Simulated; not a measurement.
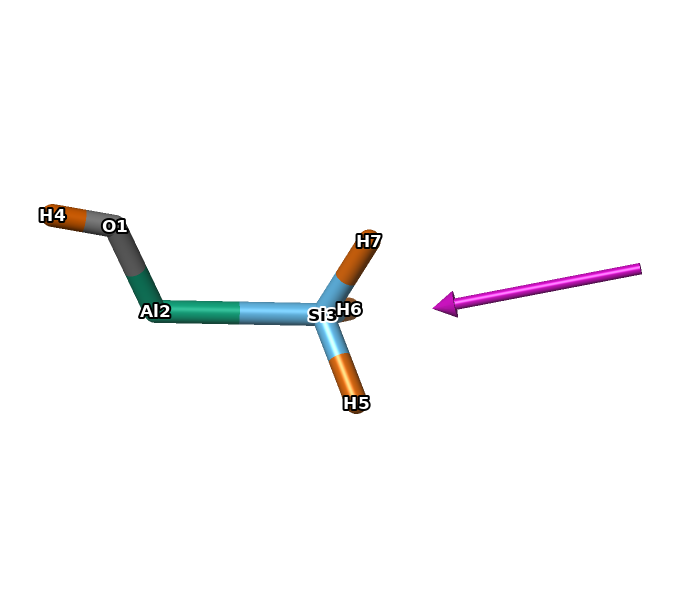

The arrow beside the molecule shows the direction of the dipole moment, from the negative to the positive end (its length means nothing). Charge 0, doublet. The geometry was computed by an optimisation with PBE0-D4/def2-TZVP. No frequency run is at hand to confirm it as a minimum. Method: UKS PBE0-D4/def2-TZVP.

Question: How large is the dipole moment?

Answer: 1.64 D; it points from the side of H7 to the side of H4 (the outermost atoms at the two ends).

The PBE0-D4/def2-TZVP run behind this (7 atoms in its input) took 2.8 min of wall time on 2 threads of Intel Xeon Platinum 8259CL. The host was shared, so the time is rough. The program was a development build.
